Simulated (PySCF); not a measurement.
# C4H7F: NMR shifts at several levels of theory, part 2 of 2

PySCF 2.14.0. Atoms count from 0.

**8. Nuclear shieldings: OPBE/pcSseg-2**

The job: settings as JSON, then the geometry in Å.

```
{"job": {"kind": "nmr", "xc": "OPBE", "basis": "pcSseg-2", "pop": false}, "charge": 0, "multiplicity": 1}
C     -1.581173    -0.334355     0.128377
C     -0.409202     0.630915    -0.028551
C      0.890044     0.052814     0.434592
C      1.924734    -0.240524    -0.347674
F      1.917332    -0.022542    -1.664859
H     -2.522917     0.128180    -0.204415
H     -1.422002    -1.247015    -0.465785
H     -1.712003    -0.640941     1.178355
H     -0.312856     0.939748    -1.080453
H     -0.617241     1.548954     0.548787
H      1.011716    -0.175346     1.498400
H      2.867988    -0.672951    -0.002157
```

Level: GIAO OPBE/pcSseg-2 NMR shielding, non-relativistic, gas phase.

The program printed:

```text
coarse grid: 9776 points
cycle   1  E = -256.3643843973  dE =  3.073e-01  |g| = 6.050e-01  |ddm| = 2.238e+00
cycle   2  E = -256.2203237520  dE =  1.441e-01  |g| = 9.985e-01  |ddm| = 1.467e+00
cycle   3  E = -256.4373280824  dE = -2.170e-01  |g| = 1.776e-01  |ddm| = 1.001e+00
cycle   4  E = -256.4444654203  dE = -7.137e-03  |g| = 7.741e-02  |ddm| = 1.742e-01
cycle   5  E = -256.4457780928  dE = -1.313e-03  |g| = 2.657e-02  |ddm| = 7.032e-02
cycle   6  E = -256.4459154443  dE = -1.374e-04  |g| = 7.576e-03  |ddm| = 2.026e-02
cycle   7  E = -256.4459266217  dE = -1.118e-05  |g| = 1.346e-03  |ddm| = 5.156e-03
cycle   8  E = -256.4459269911  dE = -3.694e-07  |g| = 5.347e-04  |ddm| = 1.566e-03
final grid: 94040 points
cycle   9  E = -256.4360215203  dE = -2.586e-04  |g| = 1.519e-02  |ddm| = 9.360e-02
cycle  10  E = -256.4359601992  dE =  6.132e-05  |g| = 2.392e-02  |ddm| = 3.359e-02
cycle  11  E = -256.4360607719  dE = -1.006e-04  |g| = 3.519e-03  |ddm| = 2.242e-02
cycle  12  E = -256.4360632543  dE = -2.482e-06  |g| = 9.188e-04  |ddm| = 2.647e-03
cycle  13  E = -256.4360633857  dE = -1.315e-07  |g| = 5.777e-04  |ddm| = 9.031e-04
cycle  14  E = -256.4360634735  dE = -8.774e-08  |g| = 1.000e-04  |ddm| = 4.456e-04
cycle  15  E = -256.4360634757  dE = -2.255e-09  |g| = 2.926e-05  |ddm| = 9.291e-05
cycle  16  E = -256.4360634759  dE = -1.714e-10  |g| = 8.475e-06  |ddm| = 2.886e-05
converged SCF energy = -256.4360634759

GIAO shielding tensors (ppm)
atom      isotropic    diamagn.    paramagn.     s11        s22        s33       span
  0 C      167.189     243.526     -76.337    155.647    161.298    184.622     28.974
  1 C      162.396     244.142     -81.746    144.513    165.925    176.750     32.236
  2 C       67.781     258.436    -190.655    -39.700     97.174    145.868    185.568
  3 C       30.410     250.533    -220.122    -55.838     70.965     76.103    131.941
  4 F      285.993     472.287    -186.294    184.208    252.726    421.045    236.838
  5 H       30.033      27.863       2.170     25.950     27.456     36.692     10.741
  6 H       30.411      30.190       0.221     26.521     28.814     35.898      9.377
  7 H       30.331      29.598       0.733     26.639     28.434     35.918      9.280
  8 H       28.402      31.014      -2.611     24.106     28.231     32.871      8.765
  9 H       29.437      29.223       0.214     24.581     27.941     35.790     11.209
 10 H       26.288      32.243      -5.955     24.455     25.573     28.835      4.379
 11 H       24.436      28.474      -4.038     21.654     24.714     26.942      5.288
```

Wall time 35 s (1 thread of Arm Neoverse V2, shared host); peak memory 0.83 GiB.

In short: δ C3 154.0, C2 116.6, C1 22.0, C0 17.2, H11 6.76, H10 4.91 ppm.

**9. Shielding tensors: KT2/pcSseg-2**

Settings changed since step 8:

```diff
@@ -1,2 +1,2 @@
-{"job": {"kind": "nmr", "xc": "OPBE", "basis": "pcSseg-2", "pop": false}, "charge": 0, "multiplicity": 1}
+{"job": {"kind": "nmr", "xc": "KT2", "basis": "pcSseg-2", "pop": false}, "charge": 0, "multiplicity": 1}
 C     -1.581173    -0.334355     0.128377
```

Level: GIAO KT2/pcSseg-2 NMR shielding, non-relativistic, gas phase.

The program printed:

```text
coarse grid: 9776 points
cycle   1  E = -260.4915812863  dE =  3.489e-01  |g| = 6.880e-01  |ddm| = 2.311e+00
cycle   2  E = -260.3119174426  dE =  1.797e-01  |g| = 1.179e+00  |ddm| = 1.591e+00
cycle   3  E = -260.5820297574  dE = -2.701e-01  |g| = 1.434e-01  |ddm| = 1.165e+00
cycle   4  E = -260.5862645672  dE = -4.235e-03  |g| = 5.368e-02  |ddm| = 1.310e-01
cycle   5  E = -260.5868704157  dE = -6.058e-04  |g| = 2.567e-02  |ddm| = 5.706e-02
cycle   6  E = -260.5870083491  dE = -1.379e-04  |g| = 9.158e-03  |ddm| = 2.320e-02
cycle   7  E = -260.5870284139  dE = -2.006e-05  |g| = 1.234e-03  |ddm| = 6.738e-03
cycle   8  E = -260.5870286822  dE = -2.683e-07  |g| = 4.784e-04  |ddm| = 1.697e-03
final grid: 94040 points
cycle   9  E = -260.5952716738  dE = -3.406e-04  |g| = 2.221e-02  |ddm| = 1.912e-01
cycle  10  E = -260.5950147240  dE =  2.569e-04  |g| = 4.454e-02  |ddm| = 3.977e-02
cycle  11  E = -260.5953447618  dE = -3.300e-04  |g| = 4.570e-03  |ddm| = 2.976e-02
cycle  12  E = -260.5953499899  dE = -5.228e-06  |g| = 1.262e-03  |ddm| = 4.073e-03
cycle  13  E = -260.5953502946  dE = -3.047e-07  |g| = 5.460e-04  |ddm| = 1.114e-03
cycle  14  E = -260.5953503718  dE = -7.717e-08  |g| = 7.024e-05  |ddm| = 4.327e-04
cycle  15  E = -260.5953503730  dE = -1.194e-09  |g| = 2.053e-05  |ddm| = 8.677e-05
cycle  16  E = -260.5953503731  dE = -1.039e-10  |g| = 4.177e-06  |ddm| = 2.101e-05
converged SCF energy = -260.5953503731

GIAO shielding tensors (ppm)
atom      isotropic    diamagn.    paramagn.     s11        s22        s33       span
  0 C      164.881     240.826     -75.945    151.796    159.289    183.558     31.762
  1 C      160.843     240.620     -79.777    142.609    163.618    176.302     33.693
  2 C       68.007     258.458    -190.451    -37.945    100.068    141.899    179.844
  3 C       30.206     248.371    -218.165    -53.396     69.605     74.407    127.803
  4 F      288.996     471.017    -182.021    190.508    259.878    416.602    226.094
  5 H       29.948      28.514       1.434     25.881     27.472     36.490     10.609
  6 H       30.385      29.906       0.479     26.612     28.831     35.713      9.101
  7 H       30.287      29.637       0.649     26.737     28.439     35.684      8.947
  8 H       28.353      30.842      -2.489     24.108     28.300     32.652      8.544
  9 H       29.387      29.414      -0.027     24.478     28.093     35.590     11.112
 10 H       26.426      31.174      -4.748     24.683     25.836     28.760      4.077
 11 H       24.420      28.207      -3.787     21.632     24.857     26.771      5.139
```

Wall time 35 s (1 thread of Arm Neoverse V2, shared host); peak memory 0.83 GiB.

In short: δ C3 152.1, C2 114.3, C1 21.4, C0 17.4, H11 6.76, H10 4.75 ppm.

**10. Shielding tensors: KT3/pcSseg-2**

Settings changed since step 9:

```diff
@@ -1,2 +1,2 @@
-{"job": {"kind": "nmr", "xc": "KT2", "basis": "pcSseg-2", "pop": false}, "charge": 0, "multiplicity": 1}
+{"job": {"kind": "nmr", "xc": "KT3", "basis": "pcSseg-2", "pop": false}, "charge": 0, "multiplicity": 1}
 C     -1.581173    -0.334355     0.128377
```

Method: GIAO KT3/pcSseg-2 NMR shielding, non-relativistic, gas phase.

The program printed:

```text
coarse grid: 9776 points
cycle   1  E = -260.1869263172  dE =  3.341e-01  |g| = 6.944e-01  |ddm| = 2.245e+00
cycle   2  E = -260.0016064194  dE =  1.853e-01  |g| = 1.185e+00  |ddm| = 1.853e+00
cycle   3  E = -260.2807249774  dE = -2.791e-01  |g| = 1.436e-01  |ddm| = 1.385e+00
cycle   4  E = -260.2849206181  dE = -4.196e-03  |g| = 5.884e-02  |ddm| = 1.340e-01
cycle   5  E = -260.2856524393  dE = -7.318e-04  |g| = 2.764e-02  |ddm| = 6.279e-02
cycle   6  E = -260.2858169218  dE = -1.645e-04  |g| = 9.017e-03  |ddm| = 2.418e-02
cycle   7  E = -260.2858357587  dE = -1.884e-05  |g| = 1.224e-03  |ddm| = 6.597e-03
cycle   8  E = -260.2858360304  dE = -2.717e-07  |g| = 5.177e-04  |ddm| = 1.715e-03
final grid: 94040 points
cycle   9  E = -260.2896148539  dE = -3.113e-04  |g| = 2.008e-02  |ddm| = 1.592e-01
cycle  10  E = -260.2894315373  dE =  1.833e-04  |g| = 3.899e-02  |ddm| = 4.079e-02
cycle  11  E = -260.2896682753  dE = -2.367e-04  |g| = 3.678e-03  |ddm| = 2.980e-02
cycle  12  E = -260.2896716357  dE = -3.360e-06  |g| = 1.210e-03  |ddm| = 3.149e-03
cycle  13  E = -260.2896719573  dE = -3.216e-07  |g| = 3.455e-04  |ddm| = 9.178e-04
cycle  14  E = -260.2896719884  dE = -3.103e-08  |g| = 6.451e-05  |ddm| = 3.434e-04
cycle  15  E = -260.2896719894  dE = -9.953e-10  |g| = 1.561e-05  |ddm| = 8.029e-05
converged SCF energy = -260.2896719894

GIAO shielding tensors (ppm)
atom      isotropic    diamagn.    paramagn.     s11        s22        s33       span
  0 C      163.248     240.728     -77.480    150.682    157.449    181.613     30.931
  1 C      158.860     241.423     -82.563    141.063    161.923    173.593     32.530
  2 C       68.068     257.911    -189.843    -36.781     99.398    141.586    178.366
  3 C       31.061     248.739    -217.679    -51.991     70.457     74.716    126.707
  4 F      290.408     472.886    -182.478    192.895    265.757    412.572    219.677
  5 H       30.116      28.266       1.851     26.157     27.662     36.530     10.373
  6 H       30.531      30.282       0.248     26.833     29.002     35.757      8.924
  7 H       30.444      29.744       0.701     26.952     28.626     35.756      8.804
  8 H       28.547      31.108      -2.561     24.367     28.498     32.776      8.409
  9 H       29.562      29.398       0.164     24.783     28.253     35.652     10.869
 10 H       26.615      31.685      -5.070     24.866     25.982     28.998      4.132
 11 H       24.614      28.343      -3.729     21.864     25.016     26.961      5.097
```

It took 34 s on 1 thread of Arm Neoverse V2, shared host; peak memory 0.88 GiB.

This run: δ C3 150.2, C2 113.2, C1 22.5, C0 18.1, H11 6.74, H10 4.74 ppm.

**11. NMR shieldings: B97-D/pcSseg-2**

Settings changed since step 10:

```diff
@@ -1,2 +1,2 @@
-{"job": {"kind": "nmr", "xc": "KT3", "basis": "pcSseg-2", "pop": false}, "charge": 0, "multiplicity": 1}
+{"job": {"kind": "nmr", "xc": "B97-D", "basis": "pcSseg-2", "pop": false}, "charge": 0, "multiplicity": 1}
 C     -1.581173    -0.334355     0.128377
```

With the program's defaults for keys left out, this is: GIAO B97-D/pcSseg-2 NMR shielding, non-relativistic, gas phase.

The program printed:

```text
coarse grid: 9776 points
cycle   1  E = -256.3058393703  dE =  3.085e-01  |g| = 6.551e-01  |ddm| = 2.250e+00
cycle   2  E = -256.1407249420  dE =  1.651e-01  |g| = 1.102e+00  |ddm| = 1.475e+00
cycle   3  E = -256.3890634505  dE = -2.483e-01  |g| = 1.637e-01  |ddm| = 1.048e+00
cycle   4  E = -256.3947315864  dE = -5.668e-03  |g| = 7.400e-02  |ddm| = 1.580e-01
cycle   5  E = -256.3959385891  dE = -1.207e-03  |g| = 2.854e-02  |ddm| = 6.824e-02
cycle   6  E = -256.3961010321  dE = -1.624e-04  |g| = 8.034e-03  |ddm| = 2.206e-02
cycle   7  E = -256.3961146963  dE = -1.366e-05  |g| = 1.321e-03  |ddm| = 5.563e-03
cycle   8  E = -256.3961150410  dE = -3.447e-07  |g| = 4.738e-04  |ddm| = 1.653e-03
final grid: 94040 points
cycle   9  E = -256.3899802836  dE = -1.252e-04  |g| = 1.625e-02  |ddm| = 8.237e-02
cycle  10  E = -256.3898403329  dE =  1.400e-04  |g| = 3.324e-02  |ddm| = 3.059e-02
cycle  11  E = -256.3900165486  dE = -1.762e-04  |g| = 3.293e-03  |ddm| = 2.279e-02
cycle  12  E = -256.3900194565  dE = -2.908e-06  |g| = 5.310e-04  |ddm| = 2.353e-03
cycle  13  E = -256.3900194967  dE = -4.012e-08  |g| = 2.496e-04  |ddm| = 4.925e-04
cycle  14  E = -256.3900195118  dE = -1.518e-08  |g| = 4.925e-05  |ddm| = 1.840e-04
cycle  15  E = -256.3900195125  dE = -6.655e-10  |g| = 7.947e-06  |ddm| = 5.459e-05
converged SCF energy = -256.3900195125

GIAO shielding tensors (ppm)
atom      isotropic    diamagn.    paramagn.     s11        s22        s33       span
  0 C      161.005     240.834     -79.829    148.699    155.212    179.103     30.404
  1 C      156.399     240.961     -84.562    138.760    159.611    170.827     32.067
  2 C       60.736     256.813    -196.077    -48.833     91.470    139.571    188.403
  3 C       24.216     248.118    -223.902    -62.933     65.202     70.378    133.311
  4 F      291.386     472.140    -180.754    195.100    258.761    420.297    225.198
  5 H       30.151      28.601       1.551     26.257     27.725     36.472     10.215
  6 H       30.550      29.859       0.691     26.891     29.068     35.691      8.800
  7 H       30.459      29.671       0.788     27.005     28.674     35.697      8.693
  8 H       28.594      30.795      -2.201     24.490     28.551     32.742      8.252
  9 H       29.610      29.652      -0.043     24.943     28.327     35.560     10.617
 10 H       26.570      32.114      -5.544     24.702     25.879     29.129      4.427
 11 H       24.650      28.897      -4.247     21.926     24.932     27.092      5.165
```

It took 34 s on 1 thread of Arm Neoverse V2, shared host; peak memory 0.88 GiB.

This run: δ C3 154.8, C2 118.3, C1 22.6, C0 18.0, H11 6.75, H10 4.83 ppm.

**12. Shielding tensors: B3LYP/pcSseg-2**

Settings changed since step 11:

```diff
@@ -1,2 +1,2 @@
-{"job": {"kind": "nmr", "xc": "B97-D", "basis": "pcSseg-2", "pop": false}, "charge": 0, "multiplicity": 1}
+{"job": {"kind": "nmr", "xc": "B3LYP", "basis": "pcSseg-2", "pop": false}, "charge": 0, "multiplicity": 1}
 C     -1.581173    -0.334355     0.128377
```

Level: GIAO B3LYP/pcSseg-2 NMR shielding, non-relativistic, gas phase.

The program printed:

```text
coarse grid: 9776 points
cycle   1  E = -256.5023934107  dE =  3.858e-01  |g| = 5.592e-01  |ddm| = 2.200e+00
cycle   2  E = -256.4418187638  dE =  6.057e-02  |g| = 7.926e-01  |ddm| = 9.601e-01
cycle   3  E = -256.5633269913  dE = -1.215e-01  |g| = 9.225e-02  |ddm| = 5.986e-01
cycle   4  E = -256.5649698687  dE = -1.643e-03  |g| = 4.029e-02  |ddm| = 8.531e-02
cycle   5  E = -256.5653223998  dE = -3.525e-04  |g| = 1.303e-02  |ddm| = 3.367e-02
cycle   6  E = -256.5653511130  dE = -2.871e-05  |g| = 5.358e-03  |ddm| = 1.106e-02
cycle   7  E = -256.5653571425  dE = -6.030e-06  |g| = 5.370e-04  |ddm| = 3.214e-03
final grid: 94040 points
cycle   8  E = -256.5695228615  dE = -8.250e-05  |g| = 5.976e-03  |ddm| = 4.873e-02
cycle   9  E = -256.5695167600  dE =  6.102e-06  |g| = 8.081e-03  |ddm| = 7.913e-03
cycle  10  E = -256.5695305242  dE = -1.376e-05  |g| = 1.174e-03  |ddm| = 4.943e-03
cycle  11  E = -256.5695307545  dE = -2.303e-07  |g| = 4.049e-04  |ddm| = 1.112e-03
cycle  12  E = -256.5695307877  dE = -3.314e-08  |g| = 1.269e-04  |ddm| = 3.068e-04
cycle  13  E = -256.5695307910  dE = -3.311e-09  |g| = 3.222e-05  |ddm| = 1.048e-04
cycle  14  E = -256.5695307912  dE = -2.282e-10  |g| = 7.700e-06  |ddm| = 2.579e-05
converged SCF energy = -256.5695307912

GIAO shielding tensors (ppm)
atom      isotropic    diamagn.    paramagn.     s11        s22        s33       span
  0 C      161.499     238.100     -76.601    148.821    156.209    179.469     30.648
  1 C      157.629     237.907     -80.278    140.297    160.555    172.034     31.738
  2 C       54.907     255.012    -200.104    -62.603     86.978    140.347    202.951
  3 C       19.038     246.236    -227.197    -77.143     63.056     71.202    148.345
  4 F      303.738     471.374    -167.636    210.115    274.179    426.920    216.804
  5 H       30.162      28.828       1.334     26.181     27.684     36.621     10.440
  6 H       30.536      29.513       1.022     26.777     29.022     35.809      9.032
  7 H       30.448      29.527       0.921     26.895     28.624     35.826      8.932
  8 H       28.603      30.408      -1.806     24.418     28.485     32.905      8.486
  9 H       29.678      29.597       0.081     24.988     28.284     35.760     10.772
 10 H       26.499      31.788      -5.289     24.590     25.775     29.133      4.544
 11 H       24.681      29.118      -4.436     21.920     24.775     27.349      5.429
```

Run time: 23 s. Hardware: 1 thread of Arm Neoverse V2, shared host; peak memory 1.1 GiB.

In short: δ C3 160.2, C2 124.3, C1 21.6, C0 17.7, H11 6.71, H10 4.89 ppm.

**13. Run by run: NMR shifts**

Shifts (ppm) of some atoms, chosen among heavy atoms and hydrogens apart, with basis size and wall time:

```
           run     C3     C2    C1    C0   H11   H10      F4  functions  time
   HF/pcSseg-2  154.7  122.6  18.0  17.5  6.48  4.90  -114.5        278  12 s
  LDA/pcSseg-2  164.7  127.1  20.6  15.6  6.83  5.04  -144.2        278  29 s
  PBE/pcSseg-2  159.5  121.9  21.9  17.3  6.80  4.91  -139.7        278  35 s
 BLYP/pcSseg-2  159.7  122.9  22.9  18.1  6.80  4.85  -141.5        278  36 s
 BP86/pcSseg-2  159.0  121.4  21.9  17.3  6.78  4.88  -140.8        278  35 s
 OPBE/pcSseg-2  154.0  116.6  22.0  17.2  6.76  4.91  -130.8        278  35 s
  KT2/pcSseg-2  152.1  114.3  21.4  17.4  6.76  4.75  -152.7        278  35 s
  KT3/pcSseg-2  150.2  113.2  22.5  18.1  6.74  4.74  -143.5        278  34 s
B97-D/pcSseg-2  154.8  118.3  22.6  18.0  6.75  4.83  -137.2        278  34 s
B3LYP/pcSseg-2  160.2  124.3  21.6  17.7  6.71  4.89  -134.0        278  23 s
```

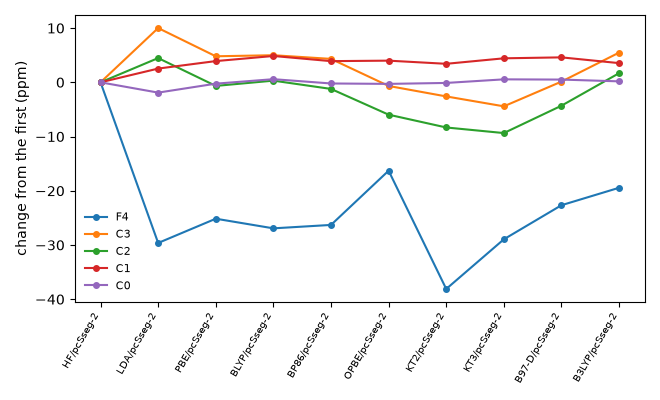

How five of the tabulated atoms move from run to run.

**14. Results**

What follows sums up all 2 parts.

| quantity | value |
| --- | --- |
| point group | C1 |
| rotational constants (main isotopes) | 11.53, 2.74, 2.49 GHz |
| ¹³C shifts against TMS (HF/pcSseg-2) | 154.7, 122.6, 18.0, 17.5 ppm |
| ¹H shifts against TMS (HF/pcSseg-2, means over atoms taken as alike) | 6.48, 4.90, 2.08, 1.02 ppm |
| ¹⁹F shifts against CFCl3 (HF/pcSseg-2) | -114.5 ppm |
| range of the shift of F4 | -152.7 to -114.5 ppm |

**Reading.** Single values in the summary come from the first run of each kind that ended normally (HF/pcSseg-2), which need not be the best level. Relaxing lowered the energy by 0.143 eV in 7 steps; the close pair that moved most is C3–H11, from 1.061 to 1.094 Å. At HF/pcSseg-2: The largest span, 214 ppm, is at C2, where the paramagnetic term is -186 ppm. Across the 10 runs the shift of F4 moves most, between -152.7 (KT2/pcSseg-2) and -114.5 ppm (HF/pcSseg-2).
